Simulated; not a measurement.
## Al5InN6: single-point calculation

- system: Al5InN6 (12 atoms in the cell)
- method: DFT, PBE, plane waves, PAW, no spin polarisation

The structure was made by a generator, so it may or may not be a known phase.

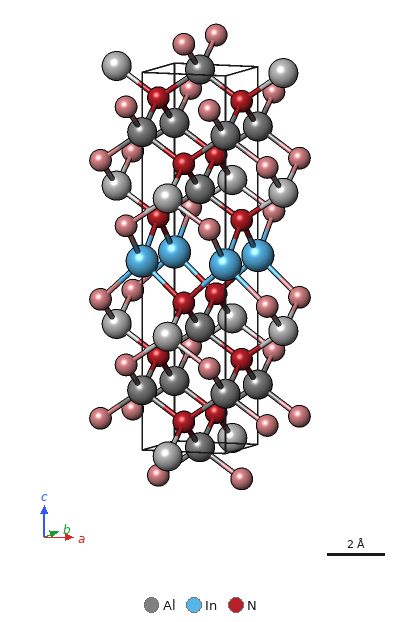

**Figure 1.** The input geometry (ball-and-stick view of the cell of the calculation, seen slightly off an axis; neighbours outside the cell are drawn fainter). An atom can appear more than once, as a periodic image. Near neighbours in the periodic cell (some may lie outside the picture): Al has 4 N at 1.91 to 1.92 Å; In has 4 N at 2.14 Å; N has 4 Al at 1.92 Å; N has 2 Al at 1.91 Å and 2 In at 2.14 Å.

Summary:

- outcome: converged
- space group (tolerance 0.01 Å): P-4m2 (115)
- electrons treated: 58
- free energy: −10602.2090 eV
- Fermi energy: 8.782 eV
- gap on the k-point mesh: 2.18 eV
- pressure: −0.01 GPa
- largest force (length of the vector): 0.002 eV/Å
- hardware: 4 threads of Intel Xeon @ 2.50GHz (Skylake/Cascade Lake), 128 GiB of memory available, shared host
- wall time: 3.9 s (CPU time 14 s)
- peak memory: 0.54 GiB

Remarks:

Settings chosen away from the usual ones: scf.lower_state_search set to off.

The input:
```yaml
crystal:
  lattice:
    - [3.1847761, 0.0, 0.0]
    - [0.0, 3.1847761, 0.0]
    - [0.0, 0.0, 13.5459636]
  atoms:
    - { symbol: Al, position: [0.0, 0.0, 0.841653] }
    - { symbol: Al, position: [0.5, 0.5, 0.0] }
    - { symbol: Al, position: [0.0, 0.0, 0.158347] }
    - { symbol: Al, position: [0.5, 0.5, 0.316914] }
    - { symbol: Al, position: [0.5, 0.5, 0.683086] }
    - { symbol: In, position: [0.0, 0.0, 0.5] }
    - { symbol: "N", position: [0.5, 0.0, 0.079172] }
    - { symbol: "N", position: [0.0, 0.5, 0.237553] }
    - { symbol: "N", position: [0.5, 0.0, 0.3942] }
    - { symbol: "N", position: [0.0, 0.5, 0.6058] }
    - { symbol: "N", position: [0.5, 0.0, 0.762447] }
    - { symbol: "N", position: [0.0, 0.5, 0.920828] }
basis:
  ecutwfc: 420
kpoints:
  mp_grid: { grid: [8, 8, 2] }
hamiltonian:
  xc: pbe
scf:
  occupations: { method: gaussian, width: 0.02 }
  lower_state_search: "off"
output:
  forces: true
  eigenvalues: true
  stress: true
```

Launch command:
```bash
dft run input.yaml --threads 4 --pin off --max-ram 8192MiB --backend cpu --events-out ev --progress --plain --runs-dir out
```

Log:
```
Engine: dft, x86_64-unknown-linux-gnu
Pseudopotentials: kind: paw
Pseudopotential: Al, paw, valence charge 3, recommended cutoff 420 eV (normal), Al.paw
Pseudopotential: In, paw, valence charge 13, recommended cutoff 420 eV (normal), In.paw
Pseudopotential: N, paw, valence charge 5, recommended cutoff 420 eV (normal), N.paw
Functional definition: PBE
  parameter kappa = 0.804
  parameter beta = 0.06672455060314922
  exchange = pbe_x(kappa = kappa, mu = beta*pi^2/3)
  correlation = pbe_c(beta = beta)
Crystal: 12 atoms, lattice volume = 137.394 Å³
Basis set: ecut = 420 eV, 2693 PW (Γ), exchange–correlation on 48×48×192 points (8 copies of the dense FFT grid, shifted against one another)
Bands: 41, of which v1, the nominal top of the filled ones, is band 29 counted from 1 (28 counted from 0)
Symmetry: 8 space group operations
Space group: P-4m2 (ITA 115), of the structure as read, at distance tolerance 5.2e-5 Å
k-points: 30 of 128
Non-local potential: Al, projectors of the file, l = 0: 2, l = 1: 2, l = 2: 1
Non-local potential: In, projectors of the file, l = 0: 2, l = 1: 2, l = 2: 2, l = 3: 2
Non-local potential: N, projectors of the file, l = 0: 2, l = 1: 2, l = 2: 1
PAW form: soft (Blöchl's): semilocal exchange-correlation on the pseudo side does not see the compensation charge
PAW one-centre angular grid: Al, 110 points (default); XC on 64 Gauss nodes
PAW one-centre angular grid: In, 590 points (default); XC on 64 Gauss nodes
PAW one-centre angular grid: N, 110 points (default); XC on 64 Gauss nodes
Initial density: superposition of atomic densities (neutral atoms: chi_scale 0, normalization atom), corrected by the library's trained network
Initial wavefunctions: pseudopotential atomic-orbital guess
Functional: x = pbe(κ = 0.804, μ = 0.2195149727645171), c = pbe(β = 0.06672455060314922)
SCF iter   1: F=—  HF=-10602.208234 eV  |F-HF|=—  |Δ(HF+E_count)|=         —  Δρ=1.17e-3  dr2=1.73e-3  ethr=1.77e-3  ⟨swp⟩=7.4  Hψ=5940  notcnv=0  defer=33
preconditioner: auto → Resta (q_TF=auto, 2.363 Å⁻¹)  ε∞=4.1  [insulator: Δε(μ)=2.173 eV  Ē_g=13.714 eV  σ=0.020 eV  W_gap=1.00  n_scr=30 (ndim 8)  ℏωp=24.1 eV  f_vac=0.000  D(μ)=0.00/eV (n_scr^D=0)  ε∞_Penn≈4.1]
SCF iter   2: F=—  HF=-10602.208712 eV  |F-HF|=—  |Δ(HF+E_count)|=   4.78e-4  Δρ=6.15e-4  dr2=6.24e-4  ethr=2.98e-6  ⟨swp⟩=2.0  Hψ=2404  notcnv=0  defer=161
SCF iter   3: F=—  HF=-10602.208921 eV  |F-HF|=—  |Δ(HF+E_count)|=   2.09e-4  Δρ=1.49e-4  dr2=3.91e-5  ethr=1.08e-6  ⟨swp⟩=2.0  Hψ=1560  notcnv=0  defer=73
automatic band count: iteration 3 solves 38 bands in place of 41: the levels show a gap, and the empty bands left out lie too high to hold charge; the band table lists the bands solved (type scf.n_extra_bands for more)
SCF iter   4: F=—  HF=-10602.208984 eV  |F-HF|=—  |Δ(HF+E_count)|=   6.25e-5  Δρ=4.83e-5  dr2=5.36e-6  ethr=6.74e-8  ⟨swp⟩=2.3  Hψ=1681  notcnv=0  defer=73
SCF iter   5: F=—  HF=-10602.208984 eV  |F-HF|=—  |Δ(HF+E_count)|=   1.65e-7  Δρ=1.09e-5  dr2=2.65e-7  ethr=9.25e-9  ⟨swp⟩=2.1  Hψ=1551  notcnv=0  defer=73
SCF iter   6: F=-10602.208984 eV  HF=-10602.208984 eV  |F-HF|=5.80e-9  |Δ(HF+E_count)|=   2.08e-8  Δρ=3.79e-6  dr2=1.90e-8  ethr=1.72e-10  ⟨swp⟩=10.3  Hψ=4643  notcnv=0
SCF 1 converged in 6 iterations: F = -10602.208984 eV  dr2 = 1.90e-8
  greatest PAW one-centre occupation: 0.984 electrons in one spin orbital (limit 2), on the In atom at site 5 (counted from 0), in its partial waves of l = 2
SCF converged after 6 iterations
Free energy (F): -10602.208984 eV
Harris-Foulkes:  -10602.208984 eV  (|F-HF|=5.80e-9)
Internal energy: -10602.208984 eV  (E = F + TS)
E sigma→0 (E₀):  -10602.208984 eV
Fermi energy:    8.782185 eV
--- Per-component energies (eV) ---
  E_band       = 58.661431
  E_kinetic    = 1163.983333
  E_local      = -3202.298874  (includes V_loc(G=0)·N_el)
  E_nonlocal   = 690.924726
  E_hartree    = 1279.958402
  E_xc         = -781.698423
  E_vxc        = -712.026103  (∫ρ·V_xc dr)
  E_paw        = -7259.643705  (= ΣΔE_a)
  E_vpaw       = -441.844160  (= ΣTr[D̂ρ^β])
  E_aug_tail   = 0.000606  (compensation charges beyond the density's cutoff)
  E_ewald      = -2493.435049
  E_smearing   = -0.000000  (= −TS)
  E_closure    = 0.000000  (closes the sum)
  Σ components = -10602.208984   (vs F -10602.208984, Δ=0.00e0)
--- Forces (eV/Å), atoms counted from 1 ---
  atom   1  Al     0.00000000     0.00000000    -0.00001233
  atom   2  Al    -0.00000000     0.00000000     0.00000000
  atom   3  Al     0.00000000     0.00000000     0.00001233
  atom   4  Al     0.00000000     0.00000000     0.00242765
  atom   5  Al     0.00000000     0.00000000    -0.00242765
  atom   6  In     0.00000000     0.00000000     0.00000000
  atom   7  N     -0.00000000     0.00000000    -0.00021091
  atom   8  N     -0.00000000     0.00000000    -0.00047085
  atom   9  N      0.00000000     0.00000000    -0.00042990
  atom  10  N      0.00000000     0.00000000     0.00042990
  atom  11  N     -0.00000000     0.00000000     0.00047085
  atom  12  N      0.00000000     0.00000000     0.00021091
  max |Σ_I F_I| component: 6.46e-25 eV/Å
--- Stress (GPa, compression-positive) ---
       -0.008860       0.000000       0.000000
        0.000000      -0.008860       0.000000
        0.000000       0.000000      -0.016702
  P = ⅓ Tr σ = -0.0115 GPa (-0.115 kbar)
--- Band table (eV; the first three rows and the last of 30) ---
  k-point 0: bands = ["-7.4060", "-7.1592", "-6.8464", "-6.4936", "-5.6062", "-5.3626", "-5.3321", "-5.3321", "-5.3009", "-5.1706", "-4.5115", "2.2474", "3.2941", "3.7538", "5.3758", "5.3758", "5.3896", "5.5720", "5.7180", "5.7180", "5.9715", "5.9715", "6.6635", "6.6635", "6.9491", "6.9491", "7.1801", "7.6781", "7.6781", "9.8731", "10.8286", "11.9421", "12.1077", "12.2533", "12.8507", "15.2399", "15.7248", "15.9517"]
  k-point 1: bands = ["-7.3645", "-7.2275", "-6.8841", "-6.2722", "-5.9439", "-5.3626", "-5.3321", "-5.3321", "-5.1706", "-5.0386", "-4.5939", "2.2880", "3.0808", "4.2313", "4.6240", "5.4102", "5.4102", "5.6007", "5.6007", "6.1660", "6.1660", "6.4560", "6.4560", "6.5003", "6.6313", "7.0645", "7.0645", "7.6589", "7.6589", "10.1519", "10.8910", "11.3487", "11.8452", "12.9090", "12.9304", "15.3362", "15.3467", "16.1145"]
  k-point 2: bands = ["-7.2769", "-7.0838", "-6.7596", "-6.4232", "-5.6447", "-5.3936", "-5.3271", "-5.2735", "-5.1958", "-5.1642", "-4.4000", "2.3257", "3.1947", "3.5433", "4.6958", "4.7691", "5.1020", "5.4782", "5.5153", "5.8025", "5.8042", "6.0533", "6.5348", "6.6914", "6.7563", "6.9659", "7.0514", "7.3481", "7.6836", "10.4373", "11.3495", "12.3653", "12.5894", "12.6181", "13.1181", "15.5913", "15.9575", "16.3808"]
  k-point 29: bands = ["-6.6112", "-6.6112", "-5.6156", "-5.1387", "-5.0757", "-4.9750", "-4.9750", "-4.9399", "-4.9399", "-3.5313", "-3.5313", "2.4786", "2.5281", "2.8051", "2.8669", "3.2990", "3.7843", "4.0312", "4.2701", "4.6779", "4.6779", "5.0114", "5.2587", "5.2587", "5.3730", "5.4197", "5.4197", "5.4459", "5.4609", "11.1545", "11.1545", "11.3229", "11.3229", "13.4027", "13.4027", "13.9925", "15.7036", "16.3203"]
```
